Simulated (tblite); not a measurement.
Geometry relaxation of C6H9Cl2NSi (part 2 of 4)

The same run, continued: C6H9Cl2NSi; GFN2-xTB geometry optimisation, gas phase (tblite 0.8.0). It belongs to a series of runs on one base structure; here: H on Si replaced by isopropenyl.

Geometry of the input (Å):
```
C  -0.2261  -1.1095  1.7913
C  -1.0716  -0.5089  0.9301
C  -2.5213  -0.6084  1.1733
Si -0.3565  0.4162  -0.5178
C  -0.2059  2.1493  -0.0883
N  -0.1166  3.2661  0.1723
C  1.2674  -0.3612  -0.9583
C  2.3081  0.6251  -1.4485
Cl 1.7465  1.4642  -2.9145
Cl 3.7351  -0.3527  -1.8726
H  0.8415  -1.0862  1.6897
H  -0.6406  -1.6587  2.6551
H  -2.8329  0.2757  1.7979
H  -2.8294  -1.5374  1.6909
H  -3.0436  -0.5612  0.1683
H  -1.3128  0.3142  -1.6358
H  1.6635  -1.0202  -0.1735
H  1.0462  -1.0484  -1.8317
H  2.5393  1.3513  -0.6352
```

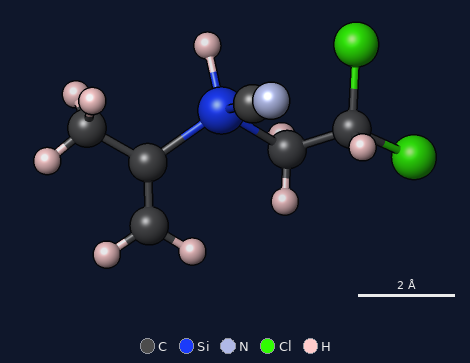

*The geometry at step 70 of the log (ball-and-stick view, seen at a tilt).*

Trajectory as extended XYZ, continued:
```
19
Properties=species:S:1:pos:R:3:forces:R:3 step=40 energy=-846.18741
C    -0.3278   -1.1616    1.9230   -0.0140  -0.0030  -0.0200
C    -1.0871   -0.6023    0.9869    0.0240   0.0120  -0.0180
C    -2.5795   -0.5566    1.1341    0.0130  -0.0130   0.0180
Si   -0.3691    0.2618   -0.5364    0.0490   0.0280  -0.0430
C    -0.0513    2.0391   -0.0290   -0.0080  -0.0030  -0.0010
N     0.1620    3.1162    0.2975   -0.0190  -0.0190   0.0090
C     1.3367   -0.4442   -1.0527   -0.0090  -0.0170   0.0020
C     2.2563    0.6574   -1.5067   -0.0400  -0.0140   0.0050
Cl    1.5024    1.5524   -2.8459   -0.0150   0.0230   0.0080
Cl    3.8301    0.0232   -2.0580    0.0130  -0.0390   0.0060
H     0.7473   -1.1934    1.8624   -0.0070   0.0120  -0.0130
H    -0.7571   -1.6121    2.8048   -0.0040  -0.0270  -0.0060
H    -2.8802    0.4222    1.5082    0.0030   0.0050  -0.0680
H    -2.9221   -1.3074    1.8420   -0.0150  -0.0060   0.0180
H    -3.0732   -0.7184    0.1780    0.0100   0.0130   0.0380
H    -1.2845    0.2941   -1.6826    0.0140   0.0060   0.0570
H     1.8170   -0.9926   -0.2428    0.0080   0.0460   0.0220
H     1.2014   -1.1508   -1.8718    0.0010  -0.0060   0.0070
H     2.4689    1.3822   -0.7185   -0.0050   0.0020  -0.0200
19
Properties=species:S:1:pos:R:3:forces:R:3 step=45 energy=-846.19163
C    -0.3319   -1.1717    1.9248    0.0070  -0.0170  -0.0010
C    -1.0834   -0.5972    0.9923   -0.0320  -0.0370  -0.0010
C    -2.5767   -0.5427    1.1244   -0.0380   0.0050   0.0100
Si   -0.3575    0.2529   -0.5338   -0.0540   0.0090   0.0530
C    -0.0363    2.0216   -0.0107    0.0020   0.0560  -0.0060
N     0.1870    3.0910    0.3338   -0.0240  -0.0040   0.0100
C     1.3426   -0.4490   -1.0485    0.0280   0.0360   0.0040
C     2.2388    0.6645   -1.5167    0.0640  -0.0090  -0.0330
Cl    1.4645    1.5668   -2.8403   -0.0080  -0.0370   0.0160
Cl    3.8140    0.0418   -2.0846   -0.0120  -0.0080  -0.0100
H     0.7436   -1.2017    1.8643   -0.0110  -0.0100  -0.0060
H    -0.7609   -1.6374    2.7999   -0.0100   0.0200  -0.0260
H    -2.8870    0.4582    1.4286    0.0520  -0.0330  -0.0100
H    -2.9332   -1.2545    1.8670    0.0190   0.0440  -0.0060
H    -3.0598   -0.7523    0.1722    0.0150  -0.0350   0.0130
H    -1.2804    0.2664   -1.6685   -0.0210   0.0370  -0.0180
H     1.8390   -0.9652   -0.2277   -0.0030  -0.0090   0.0010
H     1.2113   -1.1719   -1.8537    0.0330   0.0030   0.0190
H     2.4563    1.3897   -0.7302   -0.0040  -0.0110  -0.0090
19
Properties=species:S:1:pos:R:3:forces:R:3 step=50 energy=-846.19518
C    -0.3327   -1.1832    1.9187   -0.0170   0.0000  -0.0110
C    -1.0858   -0.6042    0.9910    0.0440   0.0170  -0.0170
C    -2.5770   -0.5396    1.1197    0.0210  -0.0050  -0.0120
Si   -0.3606    0.2581   -0.5266    0.0710  -0.0160  -0.0630
C    -0.0359    2.0274   -0.0059   -0.0180   0.0270   0.0380
N     0.1814    3.0913    0.3591   -0.0150   0.0010  -0.0150
C     1.3465   -0.4432   -1.0406   -0.0050  -0.0260   0.0210
C     2.2427    0.6626   -1.5265   -0.0690   0.0140   0.0440
Cl    1.4467    1.5634   -2.8374    0.0160  -0.0310  -0.0370
Cl    3.8083    0.0343   -2.1018    0.0000   0.0070  -0.0260
H     0.7422   -1.2069    1.8579    0.0030  -0.0340   0.0000
H    -0.7643   -1.6543    2.7875   -0.0060  -0.0090   0.0310
H    -2.8748    0.4751    1.3841   -0.0020  -0.0170  -0.0060
H    -2.9360   -1.2204    1.8875   -0.0170   0.0160   0.0130
H    -3.0509   -0.7830    0.1716   -0.0410  -0.0290   0.0210
H    -1.2873    0.2719   -1.6596    0.0010   0.0370  -0.0080
H     1.8470   -0.9457   -0.2133   -0.0120   0.0020   0.0200
H     1.2258   -1.1833   -1.8317   -0.0260   0.0170   0.0060
H     2.4548    1.3890   -0.7412    0.0730   0.0290   0.0010
19
Properties=species:S:1:pos:R:3:forces:R:3 step=55 energy=-846.20124
C    -0.3301   -1.2036    1.9018    0.0160  -0.0050   0.0050
C    -1.0774   -0.6099    0.9794   -0.0470  -0.0110   0.0070
C    -2.5686   -0.5401    1.1098   -0.0440   0.0170   0.0240
Si   -0.3554    0.2759   -0.5287   -0.0550   0.0440   0.0450
C    -0.0544    2.0491    0.0102    0.0050  -0.0750   0.0170
N     0.1500    3.1103    0.3901   -0.0200  -0.0050  -0.0270
C     1.3501   -0.4354   -1.0162    0.0050   0.0270   0.0020
C     2.2418    0.6605   -1.5277    0.0730  -0.0200  -0.0310
Cl    1.4357    1.5366   -2.8483    0.0040   0.0010   0.0090
Cl    3.7940    0.0082   -2.1286   -0.0090   0.0130   0.0010
H     0.7446   -1.2290    1.8400    0.0140  -0.0440   0.0170
H    -0.7619   -1.6845    2.7668   -0.0020   0.0150  -0.0180
H    -2.8557    0.4900    1.3227   -0.0400  -0.0210  -0.0510
H    -2.9374   -1.1703    1.9175    0.0660   0.0060  -0.0250
H    -3.0519   -0.8377    0.1801    0.0100   0.0240   0.0500
H    -1.2978    0.3016   -1.6508    0.0570   0.0230  -0.0030
H     1.8459   -0.9171   -0.1742    0.0010   0.0000   0.0020
H     1.2305   -1.1918   -1.7917   -0.0180   0.0070   0.0120
H     2.4882    1.3964   -0.7595   -0.0160   0.0040  -0.0340
19
Properties=species:S:1:pos:R:3:forces:R:3 step=60 energy=-846.20593
C    -0.3396   -1.2289    1.8946   -0.0270  -0.0240   0.0170
C    -1.0809   -0.6231    0.9744    0.0560   0.0340   0.0160
C    -2.5707   -0.5281    1.1014    0.1380  -0.0530  -0.0300
Si   -0.3491    0.2772   -0.5164    0.0610  -0.0800   0.0050
C    -0.0485    2.0326    0.0501    0.0060   0.0500   0.0090
N     0.1434    3.0978    0.4236    0.0060   0.0580   0.0220
C     1.3644   -0.4254   -0.9944    0.0280   0.0170  -0.0170
C     2.2448    0.6629   -1.5439   -0.0410   0.0480  -0.0330
Cl    1.3934    1.5205   -2.8522    0.0170  -0.0040  -0.0050
Cl    3.7816    0.0215   -2.1824    0.0040  -0.0320   0.0080
H     0.7359   -1.2840    1.8425   -0.0490   0.0000  -0.0420
H    -0.7839   -1.7018    2.7566   -0.0160  -0.0120   0.0220
H    -2.8574    0.5131    1.2008   -0.0570   0.1360   0.0600
H    -2.9267   -1.0826    1.9605   -0.0680  -0.0460   0.1380
H    -3.0558   -0.9102    0.2100   -0.0420  -0.0770  -0.1140
H    -1.2771    0.3365   -1.6435   -0.0010  -0.0050  -0.0570
H     1.8678   -0.8825   -0.1433    0.0130   0.0110   0.0010
H     1.2442   -1.2031   -1.7480   -0.0110  -0.0030  -0.0020
H     2.5044    1.4166   -0.7979   -0.0160  -0.0180   0.0030
19
Properties=species:S:1:pos:R:3:forces:R:3 step=65 energy=-846.20981
C    -0.3468   -1.2478    1.8922   -0.0060   0.0190  -0.0050
C    -1.0771   -0.6206    0.9780   -0.0380  -0.0210  -0.0170
C    -2.5669   -0.5249    1.0970   -0.0450   0.0140   0.0270
Si   -0.3403    0.2804   -0.5101   -0.0090   0.0450   0.0050
C    -0.0486    2.0383    0.0696    0.0010   0.0180  -0.0160
N     0.1340    3.1050    0.4448   -0.0010  -0.0020   0.0060
C     1.3737   -0.4163   -0.9850   -0.0200  -0.0190  -0.0030
C     2.2438    0.6672   -1.5576    0.0060  -0.0240   0.0160
Cl    1.3787    1.5123   -2.8600    0.0250   0.0060  -0.0280
Cl    3.7753    0.0103   -2.2038   -0.0350   0.0170   0.0150
H     0.7263   -1.3110    1.8287    0.0020  -0.0250   0.0140
H    -0.7943   -1.7197    2.7536   -0.0020  -0.0100  -0.0120
H    -2.8644    0.5210    1.1524   -0.0060   0.0150   0.0070
H    -2.9263   -1.0368    1.9861   -0.0110  -0.0190   0.0050
H    -3.0521   -0.9529    0.2207    0.0350  -0.0140   0.0220
H    -1.2615    0.3478   -1.6481    0.0380  -0.0160   0.0200
H     1.8802   -0.8579   -0.1275    0.0360   0.0190  -0.0150
H     1.2474   -1.2074   -1.7228    0.0130  -0.0160  -0.0210
H     2.5094    1.4223   -0.8157    0.0160   0.0110  -0.0180
19
Properties=species:S:1:pos:R:3:forces:R:3 step=70 energy=-846.21192
C    -0.3542   -1.2573    1.8879    0.0100  -0.0190   0.0000
C    -1.0821   -0.6188    0.9797    0.0080   0.0180   0.0180
C    -2.5717   -0.5219    1.1030    0.0260  -0.0100   0.0030
Si   -0.3348    0.2905   -0.5005   -0.0110   0.0010   0.0110
C    -0.0511    2.0507    0.0777   -0.0010  -0.0140  -0.0060
N     0.1206    3.1178    0.4564    0.0050   0.0080   0.0010
C     1.3757   -0.4120   -0.9807    0.0050   0.0190   0.0060
C     2.2438    0.6658   -1.5660    0.0070   0.0170  -0.0190
Cl    1.3848    1.5073   -2.8764    0.0030  -0.0060  -0.0110
Cl    3.7682   -0.0012   -2.2109    0.0240  -0.0070  -0.0040
H     0.7176   -1.3372    1.8199    0.0060   0.0000   0.0080
H    -0.8024   -1.7342    2.7464   -0.0120  -0.0030  -0.0160
H    -2.8764    0.5221    1.1305   -0.0150   0.0270  -0.0080
H    -2.9277   -1.0151    2.0032   -0.0080  -0.0190   0.0270
H    -3.0444   -0.9825    0.2385   -0.0430   0.0000  -0.0220
H    -1.2381    0.3566   -1.6505   -0.0090  -0.0090   0.0060
H     1.8954   -0.8360   -0.1226    0.0050  -0.0220   0.0010
H     1.2501   -1.2121   -1.7100    0.0010   0.0070   0.0110
H     2.5171    1.4268   -0.8331   -0.0030   0.0100  -0.0030
19
Properties=species:S:1:pos:R:3:forces:R:3 step=75 energy=-846.21259
C    -0.3544   -1.2625    1.8850   -0.0140   0.0060   0.0030
C    -1.0826   -0.6152    0.9829   -0.0050  -0.0160  -0.0130
C    -2.5733   -0.5229    1.1067   -0.0030   0.0050  -0.0030
Si   -0.3345    0.2952   -0.4964    0.0140  -0.0100  -0.0040
C    -0.0536    2.0564    0.0781    0.0020   0.0040   0.0050
N     0.1147    3.1245    0.4561    0.0050  -0.0030  -0.0060
C     1.3775   -0.4066   -0.9782    0.0050  -0.0020   0.0000
C     2.2472    0.6673   -1.5702    0.0080  -0.0070   0.0080
Cl    1.3924    1.5027   -2.8862   -0.0020  -0.0080  -0.0070
Cl    3.7716   -0.0083   -2.2101    0.0080   0.0040   0.0040
H     0.7176   -1.3445    1.8193   -0.0080   0.0070   0.0010
H    -0.8070   -1.7403    2.7403   -0.0020  -0.0220   0.0000
H    -2.8823    0.5207    1.1293   -0.0010   0.0030   0.0150
H    -2.9277   -1.0166    2.0087    0.0070   0.0100   0.0020
H    -3.0512   -0.9854    0.2445    0.0070   0.0000  -0.0020
H    -1.2341    0.3579   -1.6497   -0.0130  -0.0070   0.0090
H     1.8994   -0.8349   -0.1228   -0.0020   0.0140   0.0030
H     1.2493   -1.2090   -1.7047   -0.0090   0.0100  -0.0040
H     2.5213    1.4309   -0.8402    0.0020   0.0120  -0.0100
19
Properties=species:S:1:pos:R:3:forces:R:3 step=80 energy=-846.21322
C    -0.3584   -1.2673    1.8829   -0.0010  -0.0160  -0.0060
C    -1.0848   -0.6164    0.9820   -0.0020   0.0130   0.0120
C    -2.5755   -0.5223    1.1088   -0.0050   0.0010   0.0030
Si   -0.3320    0.2980   -0.4931   -0.0140   0.0080   0.0050
C    -0.0554    2.0614    0.0783    0.0030  -0.0080   0.0020
N     0.1116    3.1303    0.4544    0.0040  -0.0020  -0.0060
C     1.3809   -0.4010   -0.9758   -0.0030   0.0050  -0.0020
C     2.2534    0.6677   -1.5735   -0.0130   0.0130  -0.0100
Cl    1.4003    1.4938   -2.8981    0.0000  -0.0150  -0.0020
Cl    3.7784   -0.0140   -2.2061   -0.0030   0.0070   0.0090
H     0.7141   -1.3453    1.8196   -0.0070  -0.0030  -0.0020
H    -0.8116   -1.7575    2.7311   -0.0020   0.0020   0.0010
H    -2.8863    0.5214    1.1349    0.0190  -0.0130  -0.0040
H    -2.9253   -1.0145    2.0137    0.0010   0.0010  -0.0140
H    -3.0559   -0.9861    0.2484    0.0050   0.0100   0.0090
H    -1.2386    0.3532   -1.6418    0.0030   0.0010   0.0030
H     1.9033   -0.8285   -0.1206    0.0000   0.0060   0.0040
H     1.2462   -1.2032   -1.7010    0.0100  -0.0050  -0.0030
H     2.5260    1.4394   -0.8514    0.0050  -0.0030   0.0000
19
Properties=species:S:1:pos:R:3:forces:R:3 step=85 energy=-846.21353
C    -0.3647   -1.2759    1.8827    0.0060   0.0080   0.0090
C    -1.0870   -0.6162    0.9852    0.0060  -0.0140  -0.0050
C    -2.5773   -0.5202    1.1101    0.0100   0.0020  -0.0020
Si   -0.3307    0.2972   -0.4888    0.0080  -0.0100   0.0000
C    -0.0516    2.0591    0.0829    0.0010   0.0070  -0.0010
N     0.1175    3.1287    0.4558    0.0050   0.0050   0.0000
C     1.3839   -0.3972   -0.9749    0.0010  -0.0010   0.0030
C     2.2523    0.6718   -1.5787   -0.0010  -0.0020   0.0040
Cl    1.3960    1.4856   -2.9068   -0.0050   0.0010  -0.0100
Cl    3.7802   -0.0077   -2.2076    0.0020  -0.0050   0.0000
H     0.7074   -1.3542    1.8208    0.0080  -0.0150  -0.0010
H    -0.8205   -1.7655    2.7298    0.0010  -0.0040  -0.0030
H    -2.8850    0.5237    1.1252   -0.0040   0.0070   0.0040
H    -2.9267   -1.0042    2.0191   -0.0090   0.0020  -0.0050
H    -3.0570   -0.9920    0.2541   -0.0030   0.0050  -0.0020
H    -1.2358    0.3516   -1.6378   -0.0080   0.0040  -0.0060
H     1.9103   -0.8198   -0.1195   -0.0040   0.0040   0.0020
H     1.2515   -1.2020   -1.6982    0.0050  -0.0010   0.0090
H     2.5273    1.4466   -0.8609   -0.0180   0.0090   0.0030
19
Properties=species:S:1:pos:R:3:forces:R:3 step=90 energy=-846.21401
C    -0.3694   -1.2881    1.8851   -0.0010  -0.0150  -0.0200
C    -1.0861   -0.6221    0.9876   -0.0050   0.0110  -0.0020
C    -2.5762   -0.5143    1.1086   -0.0110  -0.0010  -0.0020
Si   -0.3278    0.2936   -0.4841   -0.0100   0.0160  -0.0030
C    -0.0442    2.0552    0.0904   -0.0030   0.0000  -0.0080
N     0.1315    3.1247    0.4611    0.0000  -0.0100  -0.0020
C     1.3893   -0.3920   -0.9710    0.0010  -0.0040   0.0050
C     2.2480    0.6784   -1.5858   -0.0040  -0.0010  -0.0040
Cl    1.3833    1.4720   -2.9223    0.0090  -0.0050   0.0130
Cl    3.7793    0.0024   -2.2107   -0.0010   0.0070   0.0040
H     0.7023   -1.3750    1.8223   -0.0060  -0.0120   0.0070
H    -0.8319   -1.7829    2.7257    0.0120   0.0100   0.0060
H    -2.8790    0.5317    1.1043    0.0070  -0.0060   0.0070
H    -2.9342   -0.9808    2.0234    0.0090   0.0010   0.0050
H    -3.0577   -0.9982    0.2602    0.0040   0.0080  -0.0110
H    -1.2386    0.3496   -1.6301    0.0130   0.0040   0.0080
H     1.9196   -0.8015   -0.1121    0.0090   0.0010   0.0140
H     1.2652   -1.2052   -1.6856   -0.0110  -0.0080  -0.0010
H     2.5169    1.4616   -0.8745   -0.0140   0.0060  -0.0160
19
Properties=species:S:1:pos:R:3:forces:R:3 step=95 energy=-846.21458
C    -0.3758   -1.3070    1.8807    0.0010   0.0060   0.0100
C    -1.0864   -0.6258    0.9896    0.0010  -0.0130  -0.0040
C    -2.5766   -0.5098    1.1092    0.0190   0.0040   0.0010
Si   -0.3253    0.2947   -0.4779    0.0000  -0.0120   0.0050
C    -0.0404    2.0565    0.0932    0.0010  -0.0090  -0.0010
N     0.1435    3.1251    0.4620   -0.0020   0.0100   0.0030
C     1.3944   -0.3855   -0.9637   -0.0060  -0.0010   0.0040
C     2.2439    0.6836   -1.5933   -0.0050   0.0010   0.0000
Cl    1.3773    1.4509   -2.9418   -0.0160  -0.0020  -0.0150
Cl    3.7809    0.0103   -2.2058    0.0130   0.0080   0.0060
H     0.6951   -1.4056    1.8221    0.0000   0.0040  -0.0220
H    -0.8407   -1.7984    2.7219   -0.0100  -0.0020  -0.0060
H    -2.8726    0.5367    1.0954   -0.0090   0.0340   0.0030
H    -2.9382   -0.9640    2.0282    0.0090  -0.0200   0.0090
H    -3.0592   -0.9979    0.2640    0.0010   0.0000  -0.0080
H    -1.2356    0.3505   -1.6230    0.0030   0.0050  -0.0090
H     1.9305   -0.7813   -0.1014    0.0000   0.0000  -0.0030
H     1.2731   -1.2060   -1.6710   -0.0060  -0.0080   0.0180
H     2.5023    1.4823   -0.8960    0.0070  -0.0030   0.0100
19
Properties=species:S:1:pos:R:3:forces:R:3 step=100 energy=-846.21567
C    -0.3779   -1.3270    1.8740    0.0060   0.0200  -0.0110
C    -1.0841   -0.6322    0.9900   -0.0020   0.0150  -0.0030
C    -2.5718   -0.5032    1.1140   -0.0240   0.0060   0.0090
Si   -0.3275    0.2958   -0.4741   -0.0100   0.0170  -0.0070
C    -0.0400    2.0623    0.0835    0.0030  -0.0080   0.0240
N     0.1521    3.1322    0.4448   -0.0110  -0.0050  -0.0070
C     1.3935   -0.3793   -0.9549    0.0080   0.0000  -0.0060
C     2.2366    0.6871   -1.5985    0.0040   0.0020  -0.0050
Cl    1.3825    1.4150   -2.9787   -0.0080  -0.0260   0.0260
Cl    3.7935    0.0231   -2.1711   -0.0010   0.0060   0.0010
H     0.6918   -1.4335    1.8081   -0.0020  -0.0070  -0.0010
H    -0.8462   -1.8198    2.7129    0.0070  -0.0030  -0.0180
H    -2.8587    0.5474    1.1333    0.0070  -0.0200   0.0060
H    -2.9346   -0.9846    2.0191   -0.0090   0.0000   0.0020
H    -3.0596   -0.9609    0.2544    0.0010   0.0130   0.0090
H    -1.2414    0.3560   -1.6172    0.0170  -0.0060  -0.0040
H     1.9339   -0.7591   -0.0881    0.0020   0.0070   0.0100
H     1.2736   -1.2135   -1.6455    0.0140  -0.0010  -0.0150
H     2.4743    1.5034   -0.9135   -0.0020  -0.0110  -0.0100
```

Cost: the GFN2-xTB geometry optimisation behind this (19 atoms in its input) took 4.3 s on one thread of Arm Neoverse N1, with a peak memory of 0.18 GiB. The host was shared with other jobs.
